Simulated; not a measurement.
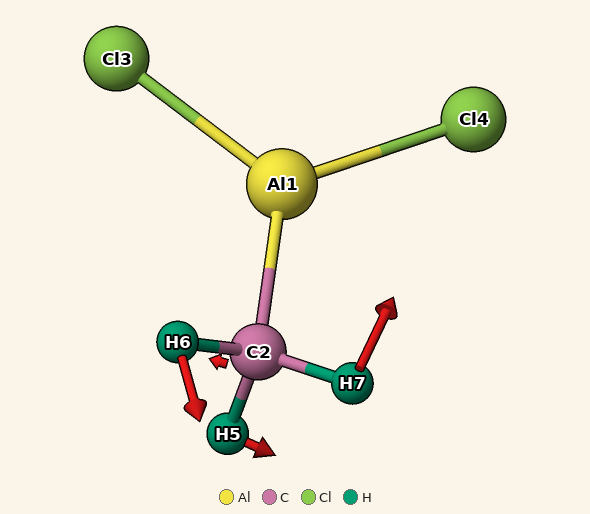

The arrows show one normal mode. Harmonic vibrations computed with RKS PBE0-D4/def2-TZVP at a stationary point of the same level.

Q: Describe the motion.

A: Mostly Al–C–H bending.

Q: At what wavenumber does it lie?

A: 721 cm⁻¹; it is mode 9 of 15 counted from the lowest.

Timing: the PBE0-D4/def2-TZVP vibrational analysis behind this (7 atoms in its input) needed 34 s of wall time on one NVIDIA H100 GPU, with 4 threads of AMD EPYC 7R13. The host and GPU were shared, and the program was a development build.
